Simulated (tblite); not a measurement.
# C$_{4}$H$_{11}$FSi$_{3}$: geometry relaxation (part 1 of 2)

- system: C$_{4}$H$_{11}$FSi$_{3}$
- method: GFN2-xTB geometry optimisation, gas phase (tblite 0.8.0)

It belongs to a series of runs on one base structure; here: C replaced by Si.

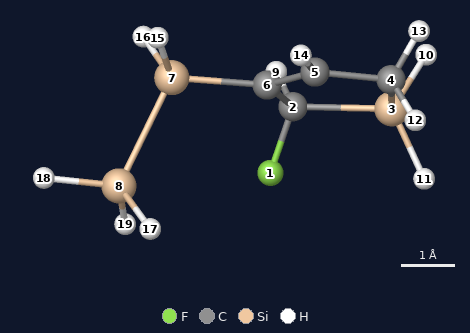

The structure as given in the input (ball-and-stick view, seen at an oblique angle; atoms are numbered from 1 in the order of the input).

**Results in brief**

```csv
quantity,value
outcome,converged
total energy,−654.3578 eV
hardware,"1 CPU thread, shared host"
wall time,1.7 s
peak memory,0.18 GiB
```

**Input**
```
{"job": {"kind": "relax", "xc": "GFN2-xTB", "basis": "xTB"}, "charge": 0, "multiplicity": 1}
F      0.081900    -0.024900     2.109000
C     -0.618100     0.657700     1.138500
Si    -2.414900     0.032800     1.157500
C     -2.326600    -0.599200    -0.654700
C     -0.920100    -0.288100    -1.094600
C     -0.085200     0.318800    -0.236100
Si     1.663700     0.795200    -0.599300
Si     3.172100    -0.585500     0.486700
H     -0.569600     1.722100     1.367600
H     -3.408200     1.152400     1.274700
H     -2.692400    -1.072500     2.114000
H     -2.506600    -1.688700    -0.675500
H     -3.064800    -0.093400    -1.265100
H     -0.623800    -0.558400    -2.117000
H      1.873700     0.736700    -2.065800
H      1.858400     2.209800    -0.173500
H      2.925200    -2.013400     0.133100
H      4.554500    -0.257500     0.067800
H      3.091000    -0.434800     1.966500
```

The first line tells a small driver script what to run in tblite; the rest is the geometry in Å.

Launched with:
```bash
OMP_NUM_THREADS=1 python <driver script> task.json out
```

**Log**
```
step      E/eV     max force
  0    -654.17334    1.147
  1    -654.25205    0.719
  2    -654.30067    0.655
  3    -654.31412    0.372
  4    -654.32475    0.258
  5    -654.33242    0.215
  6    -654.33706    0.182
  7    -654.34147    0.166
  8    -654.34442    0.139
  9    -654.34626    0.103
 10    -654.34712    0.060
 11    -654.34770    0.051
 12    -654.34830    0.076
 13    -654.34896    0.080
 14    -654.34952    0.047
 15    -654.34986    0.044
 16    -654.35004    0.041
 17    -654.35017    0.030
 18    -654.35029    0.023
 19    -654.35038    0.019
 20    -654.35045    0.016
 21    -654.35049    0.016
 22    -654.35053    0.015
 23    -654.35057    0.016
 24    -654.35062    0.018
 25    -654.35067    0.021
 26    -654.35074    0.020
 27    -654.35081    0.021
 28    -654.35090    0.025
 29    -654.35098    0.025
 30    -654.35105    0.015
 31    -654.35109    0.014
 32    -654.35113    0.015
 33    -654.35119    0.025
 34    -654.35126    0.027
 35    -654.35134    0.020
 36    -654.35142    0.020
 37    -654.35151    0.022
 38    -654.35163    0.032
 39    -654.35176    0.032
 40    -654.35187    0.029
 41    -654.35196    0.019
 42    -654.35204    0.019
 43    -654.35212    0.022
 44    -654.35218    0.019
 45    -654.35224    0.019
 46    -654.35231    0.026
 47    -654.35242    0.028
 48    -654.35254    0.028
 49    -654.35263    0.017
 50    -654.35268    0.019
 51    -654.35275    0.021
 52    -654.35287    0.037
 53    -654.35307    0.048
 54    -654.35331    0.040
 55    -654.35352    0.035
 56    -654.35367    0.026
 57    -654.35381    0.034
 58    -654.35395    0.031
 59    -654.35409    0.025
 60    -654.35421    0.026
 61    -654.35432    0.030
 62    -654.35447    0.038
 63    -654.35464    0.033
 64    -654.35481    0.039
 65    -654.35498    0.037
 66    -654.35518    0.041
 67    -654.35539    0.044
 68    -654.35554    0.034
 69    -654.35568    0.021
 70    -654.35578    0.018
 71    -654.35586    0.021
 72    -654.35599    0.026
 73    -654.35610    0.017
 74    -654.35617    0.015
 75    -654.35620    0.015
 76    -654.35623    0.016
 77    -654.35626    0.016
 78    -654.35631    0.016
 79    -654.35637    0.021
 80    -654.35646    0.026
 81    -654.35657    0.028
 82    -654.35669    0.021
 83    -654.35678    0.024
 84    -654.35685    0.023
 85    -654.35690    0.015
 86    -654.35696    0.017
 87    -654.35705    0.026
 88    -654.35714    0.030
 89    -654.35719    0.017
 90    -654.35725    0.014
 91    -654.35728    0.013
 92    -654.35733    0.014
 93    -654.35737    0.015
 94    -654.35743    0.014
 95    -654.35748    0.015
 96    -654.35754    0.019
 97    -654.35762    0.019
 98    -654.35769    0.018
 99    -654.35774    0.011
100    -654.35776    0.011
101    -654.35778    0.009
```

**Trajectory as extended XYZ (Å, eV, eV/Å), 12 of the 102 frames kept, from step=0 to step=101**
```
19
Properties=species:S:1:pos:R:3:forces:R:3 step=0 energy=-654.17334
F     0.0819   -0.0249    2.1090    0.6100   0.0070   0.3830
C    -0.6181    0.6577    1.1385   -0.6660  -0.2720  -0.4580
Si   -2.4149    0.0328    1.1575   -1.1310  -0.1710  -0.0900
C    -2.3266   -0.5992   -0.6547    0.2470  -0.3180   0.6930
C    -0.9201   -0.2881   -1.0946    0.0850   0.2240   0.2820
C    -0.0852    0.3188   -0.2361   -0.8440  -0.0960  -0.4380
Si    1.6637    0.7952   -0.5993    1.0640   0.2390  -0.1800
Si    3.1721   -0.5855    0.4867   -0.0310  -0.1810   0.2450
H    -0.5696    1.7221    1.3676    0.4570   0.0970   0.0160
H    -3.4082    1.1524    1.2747    0.4070  -0.4090   0.0370
H    -2.6924   -1.0725    2.1140    0.1900   0.4360  -0.2320
H    -2.5066   -1.6887   -0.6755   -0.0150   0.4370  -0.3360
H    -3.0648   -0.0934   -1.2651   -0.0320  -0.1580  -0.3300
H    -0.6238   -0.5584   -2.1170   -0.0710   0.1640   0.5720
H     1.8737    0.7367   -2.0658   -0.1400   0.0880   0.1690
H     1.8584    2.2098   -0.1735   -0.1480  -0.2220  -0.1470
H     2.9252   -2.0134    0.1331    0.1330   0.3670   0.1630
H     4.5545   -0.2575    0.0678   -0.2150  -0.1050   0.1150
H     3.0910   -0.4348    1.9665    0.1010  -0.1240  -0.4630
19
Properties=species:S:1:pos:R:3:forces:R:3 step=9 energy=-654.34626
F     0.1359   -0.0039    2.1025   -0.0270   0.0220  -0.0160
C    -0.6432    0.6489    1.1387   -0.0030   0.0140   0.0500
Si   -2.4667    0.0228    1.1498   -0.0060  -0.0320  -0.0310
C    -2.3398   -0.6119   -0.6444   -0.0620   0.0340   0.0070
C    -0.9397   -0.2717   -1.0627   -0.0130  -0.0240  -0.0120
C    -0.1059    0.3440   -0.2330    0.0070  -0.0140  -0.0360
Si    1.6883    0.7946   -0.6008    0.0250  -0.0220   0.0220
Si    3.1697   -0.5913    0.4965    0.0220  -0.0240   0.0130
H    -0.5186    1.7146    1.3616   -0.0210   0.0090   0.0400
H    -3.4035    1.1420    1.2948    0.0260  -0.0400   0.0130
H    -2.6751   -1.0413    2.1301    0.0260   0.0560   0.0020
H    -2.5091   -1.6866   -0.7460    0.0270   0.0220   0.0090
H    -3.0508   -0.1334   -1.3235    0.0280  -0.0120   0.0340
H    -0.6392   -0.5400   -2.0634    0.0380   0.0020  -0.0960
H     1.8456    0.7610   -2.0621   -0.0540   0.0120  -0.0260
H     1.8352    2.2044   -0.2027   -0.0280   0.0360  -0.0170
H     2.9460   -2.0023    0.1589    0.0140   0.0050   0.0260
H     4.5473   -0.2795    0.0885   -0.0210  -0.0190   0.0190
H     3.1139   -0.4610    1.9510    0.0210  -0.0240  -0.0010
19
Properties=species:S:1:pos:R:3:forces:R:3 step=18 energy=-654.35029
F     0.1335   -0.0009    2.1006   -0.0060   0.0000  -0.0130
C    -0.6446    0.6510    1.1361   -0.0060  -0.0010   0.0120
Si   -2.4642    0.0192    1.1440    0.0050  -0.0010   0.0060
C    -2.3380   -0.6100   -0.6507   -0.0110   0.0060   0.0130
C    -0.9374   -0.2682   -1.0706   -0.0080  -0.0020   0.0000
C    -0.1055    0.3461   -0.2370   -0.0050  -0.0010   0.0120
Si    1.6899    0.7943   -0.5998    0.0030  -0.0170   0.0120
Si    3.1708   -0.5961    0.5020    0.0130  -0.0060   0.0020
H    -0.5269    1.7157    1.3685   -0.0030   0.0000  -0.0170
H    -3.4023    1.1325    1.3022   -0.0070  -0.0020  -0.0060
H    -2.6609   -1.0268    2.1428    0.0140  -0.0060   0.0010
H    -2.5026   -1.6853   -0.7498    0.0130   0.0060  -0.0060
H    -3.0520   -0.1337   -1.3258    0.0070  -0.0010   0.0050
H    -0.6345   -0.5323   -2.0744    0.0060   0.0120  -0.0090
H     1.8176    0.7670   -2.0648   -0.0010  -0.0090  -0.0210
H     1.8197    2.2101   -0.2154    0.0050   0.0200   0.0050
H     2.9523   -2.0098    0.1721   -0.0050   0.0080   0.0060
H     4.5495   -0.2890    0.0960   -0.0120  -0.0050   0.0030
H     3.1257   -0.4747    1.9580   -0.0020  -0.0010  -0.0040
19
Properties=species:S:1:pos:R:3:forces:R:3 step=28 energy=-654.35090
F     0.1322    0.0047    2.1018    0.0040   0.0010   0.0050
C    -0.6460    0.6531    1.1360   -0.0040   0.0000   0.0000
Si   -2.4637    0.0148    1.1457    0.0200   0.0110   0.0100
C    -2.3374   -0.6080   -0.6505    0.0130  -0.0050  -0.0040
C    -0.9386   -0.2613   -1.0721    0.0000   0.0130  -0.0090
C    -0.1055    0.3475   -0.2359   -0.0110   0.0130   0.0060
Si    1.6899    0.7931   -0.5996    0.0020  -0.0110   0.0050
Si    3.1692   -0.5963    0.5044    0.0110  -0.0150   0.0110
H    -0.5286    1.7192    1.3627   -0.0100  -0.0030  -0.0010
H    -3.4104    1.1221    1.2985    0.0010  -0.0120   0.0080
H    -2.6411   -1.0327    2.1469   -0.0020   0.0000  -0.0060
H    -2.4930   -1.6837   -0.7545   -0.0140  -0.0030  -0.0040
H    -3.0540   -0.1317   -1.3221   -0.0050  -0.0060  -0.0060
H    -0.6365   -0.5159   -2.0789   -0.0030  -0.0020   0.0050
H     1.8110    0.7551   -2.0651    0.0080  -0.0010  -0.0170
H     1.8235    2.2103   -0.2202    0.0040   0.0140  -0.0020
H     2.9445   -2.0099    0.1795   -0.0030   0.0030   0.0000
H     4.5486   -0.2953    0.0969   -0.0090  -0.0030   0.0010
H     3.1260   -0.4756    1.9605   -0.0010   0.0070  -0.0030
19
Properties=species:S:1:pos:R:3:forces:R:3 step=37 energy=-654.35151
F     0.1378    0.0199    2.1022    0.0070   0.0020   0.0020
C    -0.6462    0.6599    1.1358   -0.0100  -0.0010  -0.0040
Si   -2.4580    0.0057    1.1477    0.0050   0.0090   0.0150
C    -2.3364   -0.6053   -0.6519    0.0170  -0.0070  -0.0110
C    -0.9401   -0.2482   -1.0744    0.0040   0.0080  -0.0160
C    -0.1059    0.3583   -0.2372   -0.0150   0.0040   0.0040
Si    1.6932    0.7917   -0.6024   -0.0080  -0.0070   0.0080
Si    3.1638   -0.6014    0.5113    0.0000  -0.0010   0.0020
H    -0.5404    1.7273    1.3621    0.0000  -0.0020  -0.0080
H    -3.4207    1.0972    1.3077    0.0000   0.0060   0.0140
H    -2.6187   -1.0463    2.1461   -0.0040  -0.0140   0.0010
H    -2.4876   -1.6810   -0.7619    0.0080  -0.0130   0.0040
H    -3.0597   -0.1336   -1.3193    0.0020   0.0200  -0.0040
H    -0.6392   -0.4945   -2.0834   -0.0010  -0.0130  -0.0020
H     1.8156    0.7384   -2.0683    0.0040   0.0050   0.0000
H     1.8361    2.2115   -0.2341    0.0030   0.0030  -0.0060
H     2.9289   -2.0148    0.1892    0.0020   0.0160   0.0150
H     4.5434   -0.3081    0.0977   -0.0110  -0.0090   0.0060
H     3.1242   -0.4674    1.9671   -0.0020  -0.0060  -0.0200
19
Properties=species:S:1:pos:R:3:forces:R:3 step=46 energy=-654.35231
F     0.1494    0.0457    2.0971    0.0050   0.0000   0.0020
C    -0.6491    0.6697    1.1323   -0.0030   0.0050  -0.0080
Si   -2.4516   -0.0099    1.1532    0.0080   0.0090   0.0100
C    -2.3326   -0.6007   -0.6536    0.0100  -0.0070  -0.0170
C    -0.9414   -0.2320   -1.0810    0.0110  -0.0030   0.0010
C    -0.1091    0.3752   -0.2425    0.0050  -0.0110   0.0080
Si    1.6935    0.7928   -0.6064    0.0140   0.0020   0.0010
Si    3.1515   -0.6045    0.5179    0.0060  -0.0110   0.0130
H    -0.5603    1.7392    1.3553    0.0030   0.0070  -0.0050
H    -3.4286    1.0649    1.3393    0.0040   0.0050   0.0030
H    -2.5932   -1.0760    2.1396    0.0040  -0.0140   0.0000
H    -2.4744   -1.6767   -0.7725   -0.0110  -0.0140  -0.0030
H    -3.0612   -0.1270   -1.3129   -0.0190   0.0140  -0.0100
H    -0.6407   -0.4763   -2.0908   -0.0070  -0.0030   0.0080
H     1.8257    0.7209   -2.0704   -0.0080   0.0030  -0.0090
H     1.8551    2.2152   -0.2584   -0.0060   0.0070   0.0070
H     2.9049   -2.0199    0.2153   -0.0070   0.0110   0.0050
H     4.5339   -0.3330    0.1001   -0.0070  -0.0010  -0.0010
H     3.1183   -0.4582    1.9721   -0.0030   0.0030  -0.0080
```

Hardware used: one thread of Arm Neoverse N1. The machine was shared with other jobs.
